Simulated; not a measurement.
# HgSe (model cell, started as layered BN type): a soft mode frozen in

Which phase does HgSe (model cell, started as layered BN type) fall into along its unstable mode, and how much energy does it gain?

Method: DFT PBE, scalar-relativistic, plane waves, PAW; PAW set soft_1.

The structure was built from a prototype and need not be the compound's stable phase.

## 1. Starting point

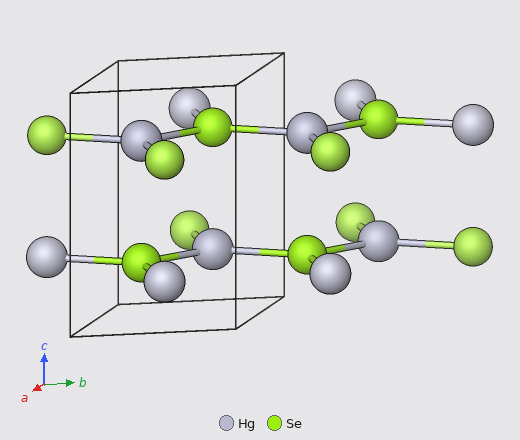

The cell as given, slightly off an axis (mercury light grey, selenium green). 1×2×1 cells are drawn. Some periodic images of atoms are drawn too.

## 2. The dispersion

The cell comes from relaxations at this level that are not shown. Stability and thermal properties need the whole zone. Linear response on a 3×3×2 q mesh gives force constants as far as a supercell of that size would.

input.yaml reads:

```yaml
crystal:
  lattice:
    - [4.5841897123, 0.0, 0.0]
    - [-2.2920948562, 3.9700247466, 0.0]
    - [0.0, 0.0, 6.681726602]
  atoms:
    - { symbol: Hg, position: [0.3333333333, 0.6666666667, 0.25] }
    - { symbol: Hg, position: [0.6666666667, 0.3333333333, 0.75] }
    - { symbol: Se, position: [0.6666666667, 0.3333333333, 0.25] }
    - { symbol: Se, position: [0.3333333333, 0.6666666667, 0.75] }
kpoints:
  mp_grid: { grid: [12, 12, 6] }
hamiltonian:
  xc: pbe
  pseudopotentials: { kind: paw, paw: { folder: soft_1 } }
scf:
  occupations: { method: methfessel_paxton, width: 0.2 }
output:
  eigenvalues: true
phonons:
  method: dfpt
  qmesh: [3, 3, 2]
  temperatures: { t_max: 1000, t_step: 50 }
  qpath:
    path:
      - [[0.0, 0.0, 0.0], [0.5, 0.0, 0.0], [0.33333333, 0.33333333, 0.0], [0.0, 0.0, 0.0], [0.0, 0.0, 0.5], [0.5, 0.0, 0.5], [0.33333333, 0.33333333, 0.5], [0.0, 0.0, 0.5]]
      - [[0.5, 0.0, 0.5], [0.5, 0.0, 0.0]]
      - [[0.33333333, 0.33333333, 0.5], [0.33333333, 0.33333333, 0.0]]
    npoints: 10
```

Run with:

```console
$ dft run input.yaml --threads 4 --pin off --max-ram 10240MiB --backend cpu --events-out ev --progress --plain --runs-dir out
```

Numbers of over 12 decimals in the logs are rounded to 6 here.

The log of the run:

```text
Warning: phonons: the dynamical matrix that this run interpolates holds no multipole term above the dipole-dipole one, and a site of this crystal is no centre of inversion, so its interpolated transverse optical and acoustic branches and sound speeds can stay off near Gamma, and the density of states and the thermodynamics with them. What a run solves at a wave vector of phonons.qpoints, Gamma apart, where the deck admits one, is free of this, and under fd what a larger phonons.supercell samples
Engine: dft, aarch64-unknown-linux-gnu
Pseudopotentials: kind: paw
Pseudopotential: Hg, paw, valence charge 20, recommended cutoff 420 eV (normal), soft_1/Hg.paw
Pseudopotential: Se, paw, valence charge 16, recommended cutoff 420 eV (normal), soft_1/Se.paw
Functional definition: PBE
  parameter kappa = 0.804
  parameter beta = 0.066725
  exchange = pbe_x(kappa = kappa, mu = beta*pi^2/3)
  correlation = pbe_c(beta = beta)
Crystal: 4 atoms, lattice volume = 121.603 Å³
Basis set: ecut = 420 eV, 2393 PW (Γ), exchange–correlation on 64×64×96 points (8 copies of the dense FFT grid, shifted against one another)
Bands: 44, of which v1, the nominal top of the filled ones, is band 36 counted from 1 (35 counted from 0)
Symmetry: 24 space group operations
k-points: 76 of 864
Non-local potential: Hg, projectors of the file, l = 0: 3, l = 1: 2, l = 2: 2, l = 3: 1
Non-local potential: Se, projectors of the file, l = 0: 2, l = 1: 2, l = 2: 3, l = 3: 1
PAW form: soft (Blöchl's): semilocal exchange-correlation on the pseudo side does not see the compensation charge
PAW one-centre angular grid: Hg, 590 points (default); XC on 64 Gauss nodes
PAW one-centre angular grid: Se, 590 points (default); XC on 64 Gauss nodes
Initial density: superposition of atomic densities (chi_scale 0.1, normalization cell, long waves kept (reshape's long-wave potential 0.00 eV rms))
Initial wavefunctions: pseudopotential atomic-orbital guess
Functional: x = pbe(κ = 0.804, μ = 0.219515), c = pbe(β = 0.066725)
SCF iter   1: F=—  HF=-38570.013914 eV  |F-HF|=—  |Δ(HF+E_count)|=         —  Δρ=3.03e-2  dr2=8.58e-1  ethr=3.10e-3  ⟨swp⟩=6.9  Hψ=12380  notcnv=0
preconditioner: auto → LDOS  [metal: Δε(μ)=0.054 eV  Ē_g=11.038 eV  σ=0.200 eV  W_gap=0.23  n_scr=34 (ndim 8)  ℏωp=20.2 eV  f_vac=0.180  D(μ)=1.29/eV (n_scr^D=2)  β→1.0]
SCF iter   2: F=—  HF=-38569.841613 eV  |F-HF|=—  |Δ(HF+E_count)|=   1.72e-1  S|Δr|=    0.00e0  Δρ=1.67e-2  dr2=3.74e-1  ethr=1.19e-3  ⟨swp⟩=2.6  Hψ=7026  notcnv=0  defer=201
SCF iter   3: F=—  HF=-38569.712877 eV  |F-HF|=—  |Δ(HF+E_count)|=   1.29e-1  S|Δr|=    0.00e0  Δρ=2.27e-3  dr2=4.09e-3  ethr=5.19e-4  ⟨swp⟩=3.0  Hψ=7095  notcnv=0  defer=198
SCF iter   4: F=—  HF=-38569.712013 eV  |F-HF|=—  |Δ(HF+E_count)|=   8.64e-4  S|Δr|=    0.00e0  Δρ=4.04e-4  dr2=1.44e-4  ethr=5.68e-6  ⟨swp⟩=2.0  Hψ=5885  notcnv=0  defer=198
SCF iter   5: F=—  HF=-38569.712003 eV  |F-HF|=—  |Δ(HF+E_count)|=   9.89e-6  S|Δr|=    0.00e0  Δρ=8.50e-5  dr2=4.59e-6  ethr=2.00e-7  ⟨swp⟩=2.0  Hψ=5277  notcnv=0  defer=198
SCF iter   6: F=—  HF=-38569.712011 eV  |F-HF|=—  |Δ(HF+E_count)|=   7.48e-6  S|Δr|=    0.00e0  Δρ=3.24e-5  dr2=9.04e-7  ethr=6.37e-9  ⟨swp⟩=2.0  Hψ=5483  notcnv=0  defer=198
SCF iter   7: F=—  HF=-38569.712011 eV  |F-HF|=—  |Δ(HF+E_count)|=   1.08e-7  S|Δr|=    0.00e0  Δρ=7.89e-6  dr2=5.19e-8  ethr=1.26e-9  ⟨swp⟩=2.0  Hψ=5751  notcnv=0  defer=198
SCF iter   8: F=—  HF=-38569.712011 eV  |F-HF|=—  |Δ(HF+E_count)|=   9.17e-8  S|Δr|=    0.00e0  Δρ=1.25e-6  dr2=1.14e-9  ethr=7.21e-11  ⟨swp⟩=2.0  Hψ=5346  notcnv=0  defer=198
SCF iter   9: F=-38569.712011 eV  HF=-38569.712011 eV  |F-HF|=3.64e-11  |Δ(HF+E_count)|=   2.84e-9  S|Δr|=    0.00e0  Δρ=1.06e-7  dr2=6.20e-12  ethr=1.00e-12  ⟨swp⟩=10.6  Hψ=21457  notcnv=0
SCF 1 converged in 9 iterations: F = -38569.712011 eV  dr2 = 6.20e-12
  greatest PAW one-centre occupation: 1.000 electrons in one spin orbital (limit 2), on the Hg atom at site 1 (counted from 0), in its partial waves of l = 0
Initial density: read from a saved state, or passed on in memory by an earlier SCF of this step, an earlier step, the calling program or the single point that the run made first
iter 1 solved again at ethr=2.02e-7 eV; its pass at ethr=3.10e-3 eV (dr2=1.45e-4 eV) is discarded
SCF iter   1: F=—  HF=-38569.712009 eV  |F-HF|=—  |Δ(HF+E_count)|=         —  Δρ=2.94e-7  dr2=6.28e-11  ethr=2.02e-7  ⟨swp⟩=3.0  Hψ=21800  notcnv=0
eigensolver tolerance schedule: the retry pair's looser diagonalisation over-reported the residual by 2313290.88 of it (diagonalisation noise at an unbounded share of the residual, at the tolerance the schedule requests for it); recorded, not acted on — ethr = c·dr2/N_el stays at c = 1.0e-1
preconditioner: auto → LDOS  [metal: Δε(μ)=0.037 eV  Ē_g=10.861 eV  σ=0.200 eV  W_gap=0.15  n_scr=34 (ndim 8)  ℏωp=20.2 eV  f_vac=0.189  D(μ)=1.43/eV (n_scr^D=2)  β→1.0]
SCF iter   2: F=—  HF=-38569.712011 eV  |F-HF|=—  |Δ(HF+E_count)|=   2.37e-6  S|Δr|=    0.00e0  Δρ=3.19e-7  dr2=8.23e-11  ethr=1.00e-12  ⟨swp⟩=3.8  Hψ=9458  notcnv=0
SCF iter   3: F=—  HF=-38569.712011 eV  |F-HF|=—  |Δ(HF+E_count)|=  1.46e-11  S|Δr|=    0.00e0  Δρ=1.50e-7  dr2=1.60e-11  ethr=1.00e-12  ⟨swp⟩=1.0  Hψ=3344  notcnv=0
SCF iter   4: F=-38569.712011 eV  HF=-38569.712011 eV  |F-HF|=0.00e0  |Δ(HF+E_count)|=  7.28e-12  S|Δr|=    0.00e0  Δρ=7.55e-8  dr2=4.51e-12  ethr=1.00e-12  ⟨swp⟩=4.7  Hψ=8641  notcnv=0
SCF 2 converged in 4 iterations: F = -38569.712011 eV  dr2 = 4.51e-12
phonons: the bands overlap, so this run is a metal and interpolates without the dipole-dipole term. If the crystal is really an insulator or semiconductor, its LO-TO splitting is missing
NSCF: frozen V_eff on 76 k-points
NSCF: frozen V_eff on 172 k-points
DFPT response loops at q = (0, 0, 0) (fractional): preconditioner auto → none (partly filled bands, converged f_vac=0.189); β = 0.50; Broyden in place of MSR1
NSCF: frozen V_eff on 344 k-points
DFPT response loops at q = (0, 0, -0.5) (fractional): mixed as the last ones told, above
NSCF: frozen V_eff on 624 k-points
DFPT response loops at q = (0, 0.333333, 0) (fractional): mixed as the last ones told, above
NSCF: frozen V_eff on 624 k-points
DFPT response loops at q = (0, 0.333333, -0.5) (fractional): mixed as the last ones told, above
NSCF: frozen V_eff on 624 k-points
DFPT response loops at q = (0.333333, 0.333333, 0) (fractional): mixed as the last ones told, above
NSCF: frozen V_eff on 624 k-points
DFPT response loops at q = (0.333333, 0.333333, -0.5) (fractional): mixed as the last ones told, above
SCF converged after 9 iterations
Stability not checked: this state was not tested for a lower state beside it, because cold or Methfessel-Paxton smearing, or corrected tetrahedra, fill the levels in a way that the test cannot read (fill_not_monotonic; see scf.lower_state_search)
Free energy (F): -38569.712011 eV
Harris-Foulkes:  -38569.712011 eV  (|F-HF|=3.64e-11)
Internal energy: -38569.722117 eV  (E = F + TS)
E sigma→0 (E₀):  -38569.714537 eV
Entropy (-TS):   0.010106 eV (2.526 meV/atom)
Fermi energy:    7.222458 eV
Step filling:    the computed levels leave a gap of 0.0381 eV = 0.2 smearing widths at the electron count; against every level under it full and every level over it empty, smearing changes F+E_penalty+E_count by +6.522 meV and its σ→0 estimate by +3.996 meV
--- Per-component energies (eV) ---
  E_band       = -1823.174648
  E_kinetic    = 1368.517399
  E_local      = -12315.756043  (includes V_loc(G=0)·N_el)
  E_nonlocal   = -541.902206
  E_hartree    = 5815.005427
  E_xc         = -588.560699
  E_vxc        = -676.739276  (∫ρ·V_xc dr)
  E_paw        = -24174.849671  (= ΣΔE_a)
  E_vpaw       = -1287.305613  (= ΣTr[D̂ρ^β])
  E_aug_tail   = 0.000202  (compensation charges beyond the density's cutoff)
  E_ewald      = -8132.176526
  E_smearing   = 0.010106  (= −TS)
  E_closure    = 0.000000  (closes the sum)
  Σ components = -38569.712011   (vs F -38569.712011, Δ=0.00e0)
--- Band table (eV; the first three rows and the last of 76) ---
  k-point 0: bands = [... 32 lower, 6.3482, 6.6476, 6.6476, 7.0619, 7.2352, 7.2352, 12.7072, 12.7072, ... 4 higher]
  k-point 1: bands = [... 32 lower, 6.4793, 6.6887, 6.6887, 7.1986, 7.1986, 7.5252, 12.7123, 12.7123, ... 4 higher]
  k-point 2: bands = [... 32 lower, 6.8001, 6.8001, 7.0461, 7.0958, 7.0958, 7.9626, 12.7695, 12.7695, ... 4 higher]
  k-point 75: bands = [... 32 lower, 4.5659, 4.5659, 7.1605, 7.1605, 11.0698, 11.0698, 11.1962, 11.1962, ... 4 higher]
--- Phonons (Γ-DFPT): 4 representative perturbations + reference (Σ response iterations 12) ---
  ASR residual: 5.632e-5 → 0.000e0 eV/Å²; symmetrization residual: 2.139e-5 eV/Å²
  ASR residual per site (eV/Å²): 5.63e-5 5.63e-5 5.06e-5 5.06e-5
  Γ frequencies (cm⁻¹): -86.29 -25.10 0.00 0.00 0.00 29.52 29.52 41.56 135.89 135.89 137.67 137.67
--- Phonons (arbitrary-q DFPT): 6 irreducible q on the 3×3×2 mesh ---
  q = [0.0000, 0.0000, 0.0000] (star 1, of the zone-centre solve; hermiticity 1.06e-5, symmetrization 4.30e-10): -86.29 -25.10 -0.00 -0.00 0.00 29.52 29.52 41.56 135.89 135.89 137.67 137.67
  q = [0.0000, 0.0000, -0.5000] (star 1, 4 solved perturbations in 496 linear systems a pass and spin channel, the states on 172 of 864 k-point pairs; hermiticity 1.42e-5, symmetrization 4.53e-9): -2.84 -2.84 21.66 21.66 21.66 21.66 37.88 37.88 136.69 136.69 136.69 136.69
  q = [0.0000, 0.3333, 0.0000] (star 6, 6 solved perturbations on 312 of 864 k-point pairs; hermiticity 4.16e-6, symmetrization 3.26e-10): -73.78 -19.67 11.97 25.22 29.61 30.13 76.22 79.97 161.22 167.68 170.23 172.64
  q = [0.0000, 0.3333, -0.5000] (star 6, 6 solved perturbations on 312 of 864 k-point pairs; hermiticity 5.96e-6, symmetrization 3.21e-10): -40.80 -40.80 17.23 17.23 23.82 23.82 81.10 81.10 166.14 166.14 169.90 169.90
  q = [0.3333, 0.3333, 0.0000] (star 2, 4 solved perturbations in 872 linear systems a pass and spin channel, the states on 312 of 864 k-point pairs; hermiticity 1.55e-6, symmetrization 7.44e-7): -51.64 -51.64 9.85 28.65 32.74 32.74 92.91 92.91 160.99 160.99 182.68 194.30
  q = [0.3333, 0.3333, -0.5000] (star 2, 4 solved perturbations in 872 linear systems a pass and spin channel, the states on 312 of 864 k-point pairs; hermiticity 4.10e-6, symmetrization 1.12e-6): -51.93 -51.93 17.94 17.94 22.26 22.26 94.50 94.50 160.49 160.49 189.30 189.30
  sum rule: each row above includes the acoustic sum rule's correction from the zone centre's row sums; it moved no ω² by more than (0.42 cm⁻¹)²
  mesh force constants: q→R imaginary residual 0.00e0; ASR residual 5.632e-5 → 0.000e0 eV/Å²; symmetrization residual 1.155e-14 eV/Å²
  interpolated dispersion: 93 rows × 12 modes
  density of states and harmonic sums: on the 18×18×10 q-mesh, interpolated from the force constants of a 3×3×2 supercell (no non-analytic term)
  largest difference from the sums on the solved wave vectors: F 1.08e-1 eV, S 1.34e-4 and C_V 2.64e-5 eV/K
  zero-point energy: 0.056388 eV/cell   skipped modes (ω ≤ 0): 418, of them read as no rigid motion or as one in doubt: 415 (1.862e0 modes/cell left out, lowest -86.29 cm⁻¹)   left out of the sums: 1.55e-1 of the cell's modes: C_V's classical limit lies that fraction below 3 k_B per atom; for a crystal, a wire or a layer, F and S can be off by more, and a phonons.interpolated_qmesh denser along its periods is the remedy for the sampling
```

Wall time 12 min (4 threads of Arm Neoverse V2, shared host); peak memory 3.4 GiB.

Reading the cycles: dr2 is the Hartree energy of the density residual (eV), the measure of convergence; HF is the Harris–Foulkes estimate of the energy, which meets the free energy F at convergence.

Numbers from this step:

* volume per atom: 30.40 Å³
* gap on the k-mesh: 0 eV
* sum-rule residual before enforcement: 5.63e-5 eV/Å²
* lowest frequency on the path: -86.29 cm⁻¹
* point group: 6/mmm
* highest frequency on the path or at a solved wavevector: 194.3 cm⁻¹
* highest optical mode at the zone centre (no LO-TO term): 137.7 cm⁻¹
* lowest optical zone-centre mode: -86.29 cm⁻¹
* lowest mode on the q mesh (acoustic modes at Γ apart): -86.29 cm⁻¹

Frequencies (cm⁻¹) solved at each irreducible wavevector; negative means imaginary. Frequencies by wavevector, by row:

| q in reciprocal lattice units | star | mode 1 | mode 2 | mode 3 | mode 4 | mode 10 | mode 11 | mode 12 |
| --- | --- | --- | --- | --- | --- | --- | --- | --- |
| 0 0 0 | 1 | -86.3 | -25.1 | 0 | 0 | 135.9 | 137.7 | 137.7 |
| 0 0 -0.5 | 1 | -2.8 | -2.8 | 21.7 | 21.7 | 136.7 | 136.7 | 136.7 |
| 0 0.3333 0 | 6 | -73.8 | -19.7 | 12 | 25.2 | 167.7 | 170.2 | 172.6 |
| 0 0.3333 -0.5 | 6 | -40.8 | -40.8 | 17.2 | 17.2 | 166.1 | 169.9 | 169.9 |
| 0.3333 0.3333 0 | 2 | -51.6 | -51.6 | 9.8 | 28.6 | 161 | 182.7 | 194.3 |
| 0.3333 0.3333 -0.5 | 2 | -51.9 | -51.9 | 17.9 | 17.9 | 160.5 | 189.3 | 189.3 |

Interpolated from a 3×3×2 q mesh. Phonon branches along the path, in cm⁻¹:

```csv
point,branch 1,branch 2,branch 3,branch 4,branch 9,branch 10,branch 11,branch 12
Γ,-86,-25,0,0,136,136,138,138
M,-65,-37,11,30,167,173,178,179
K,-52,-52,10,29,161,161,183,194
Γ,-86,-25,0,0,136,136,138,138
A,-3,-3,22,22,137,137,137,137
L,-48,-48,14,14,173,173,175,175
H,-52,-52,18,18,160,160,189,189
A,-3,-3,22,22,137,137,137,137
jump to L,-48,-48,14,14,173,173,175,175
M,-65,-37,11,30,167,173,178,179
jump to H,-52,-52,18,18,160,160,189,189
K,-52,-52,10,29,161,161,183,194
```

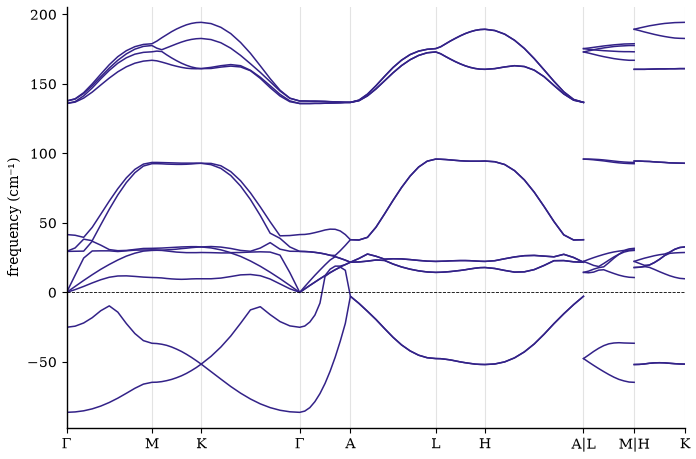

Phonon branches along the path.

Symmetry leaves 6 wavevectors to solve. The lowest mode among them, the acoustic zeros apart, lies at Γ and is imaginary, 86.3i cm⁻¹, so the energy falls along it.

## 3. The mode frozen in, largest atomic shift 0 Å

The mode followed lies at Γ with frequency 86.3i cm⁻¹, the softest among the wavevectors solved. At small amplitude the distorted cell has space group no. 186 by a symmetry search on the positions. The undistorted cell that holds it gives the zero of energy on the same k mesh.

input.yaml, the sections that differ from step 2:

```yaml
output:
  forces: true
  stress: true
  eigenvalues: true
# crystal, kpoints, hamiltonian, scf: as in step 2
# phonons: removed
```

The log of the run:

```text
[...]
Crystal: 4 atoms, lattice volume = 121.603 Å³
Basis set: ecut = 420 eV, 2393 PW (Γ), exchange–correlation on 64×64×90 points (8 copies of the dense FFT grid, shifted against one another)
Bands: 44, of which v1, the nominal top of the filled ones, is band 36 counted from 1 (35 counted from 0)
Symmetry: 24 space group operations
[...]
k-points: 76 of 864
[...]
k-point 0: bands = [... 32 lower, 6.3482, 6.6477, 6.6477, 7.0620, 7.2353, 7.2353, 12.7072, 12.7072, ... 4 higher]
  k-point 1: bands = [... 32 lower, 6.4793, 6.6887, 6.6887, 7.1987, 7.1987, 7.5252, 12.7123, 12.7123, ... 4 higher]
  k-point 2: bands = [... 32 lower, 6.8002, 6.8002, 7.0461, 7.0958, 7.0958, 7.9626, 12.7695, 12.7695, ... 4 higher]
  k-point 75: bands = [... 32 lower, 4.5659, 4.5659, 7.1606, 7.1606, 11.0698, 11.0699, 11.1962, 11.1962, ... 4 higher]
[key lines of the parts left out:]
SCF converged after 7 iterations
Free energy (F): -38569.712011 eV
Fermi energy:    7.222524 eV
P = ⅓ Tr σ = 0.0006 GPa (0.006 kbar)
```

Elapsed: 4.6 s, on 4 threads; peak memory 0.6 GiB.

Numbers from this step:

* pressure: 6.12e-4 GPa
* energy from the undistorted cell: 0 meV/atom

The run ends at a pressure of 0.00 GPa.

## 4. The mode frozen in, largest atomic shift 0.45 Å

The atoms are moved along the unstable eigenvector, the largest shift by 0.45 Å, with the cell fixed.

input.yaml, the sections that differ from step 3:

```yaml
crystal:
  lattice:
    - [4.5841897123, 0.0, 0.0]
    - [-2.2920948562, 3.9700247466, 0.0]
    - [0.0, 0.0, 6.681726602]
  atoms:
    - { symbol: Hg, position: [0.3333333333, 0.6666666667, 0.2765141581] }
    - { symbol: Hg, position: [0.6666666667, 0.3333333333, 0.7765141581] }
    - { symbol: Se, position: [0.6666666667, 0.3333333333, 0.1826521382] }
    - { symbol: Se, position: [0.3333333333, 0.6666666667, 0.6826521382] }
# kpoints, hamiltonian, scf, output: as in step 3
```

The log of the run:

```text
[...]
Crystal: 4 atoms, lattice volume = 121.603 Å³
Basis set: ecut = 420 eV, 2393 PW (Γ), exchange–correlation on 64×64×90 points (8 copies of the dense FFT grid, shifted against one another)
Bands: 44, of which v1, the nominal top of the filled ones, is band 36 counted from 1 (35 counted from 0)
Symmetry: 12 space group operations
[...]
k-points: 76 of 864 (time reversal used)
[...]
k-point 0: bands = [... 32 lower, 6.4277, 6.4277, 7.3275, 7.3275, 7.3748, 7.4056, 12.6514, 12.6514, ... 4 higher]
  k-point 1: bands = [... 32 lower, 6.4855, 6.4855, 7.2651, 7.2651, 7.5298, 7.8388, 12.6763, 12.6763, ... 4 higher]
  k-point 2: bands = [... 32 lower, 6.6454, 6.6454, 7.0958, 7.0958, 7.8865, 8.3709, 12.7670, 12.7827, ... 4 higher]
  k-point 75: bands = [... 32 lower, 4.9447, 4.9447, 6.6641, 6.6641, 10.4211, 10.4211, 12.2849, 12.2849, ... 4 higher]
[key lines of the parts left out:]
SCF converged after 7 iterations
Free energy (F): -38570.012459 eV
Fermi energy:    7.378943 eV
P = ⅓ Tr σ = 0.1240 GPa (1.240 kbar)
```

Wall time 7.3 s (4 threads); peak memory 0.57 GiB; 29 s of CPU time.

Numbers from this step:

| Property | Result |
| --- | --- |
| pressure | 0.1240 GPa |
| energy from the undistorted cell | -74.66 meV/atom |

The energy, extrapolated to zero smearing, is -74.66 meV/atom against the undistorted cell.

The run ends at a pressure of 0.12 GPa, with forces up to 0.042 eV/Å.

## 5. Energy along the mode, all amplitudes (two of the runs are shown above)

An imaginary frequency means negative curvature, so the energy should fall and then rise again as anharmonic terms take over.

Numbers from this step:

```yaml
depth_at_the_lowest_point_sampled: 74.66 meV/atom
largest_atomic_shift_at_that_point: 0.45 Å
```

The energy from the parent by largest atomic shift:

```csv
largest atomic shift (Å),energy from the parent (meV/atom)
0.000,0
0.040,-1.20
0.080,-4.75
0.140,-14.0
0.220,-31.8
0.320,-56.0
0.450,-74.7
0.600,-38.0
```

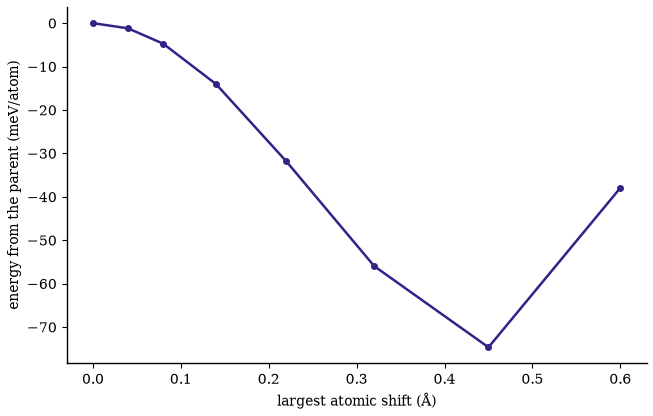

Energy from the parent, plotted against largest atomic shift.

Displacement at unit largest shift by atom:

```
atom  x (Å)  y (Å)  z (Å)  size
 Hg1   0.00   0.00   0.39  0.39
 Hg2   0.00   0.00   0.39  0.39
 Se3   0.00   0.00  -1.00  1.00
 Se4   0.00   0.00  -1.00  1.00
```

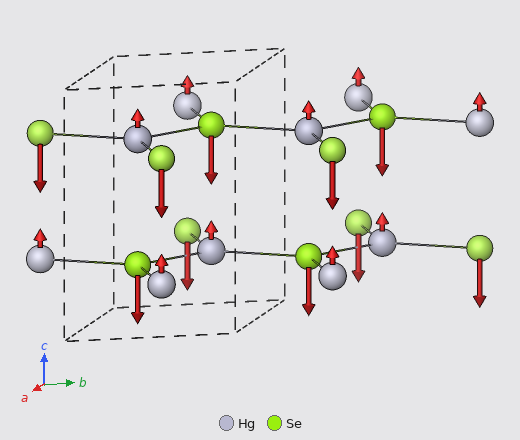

Displacement at unit largest shift as arrows, the longest 1 Å. 1×2×1 cells are drawn. Some periodic images of atoms are drawn too.

The lowest of the steps tried is at 0.45 Å, 74.7 meV/atom below the parent; the bottom of the well need not coincide with a step.

(Continued in part 2 of 2.)

[Logs are printed without paths, hosts, clocks, repeated set-up lines and the standing remarks that a program may print on its own settings, such as how far it seeks lower states.]

[Hosts, paths, dates, database ids (printed as entryN), source tags and the programs' standing remarks are cut or masked in the printed files.]
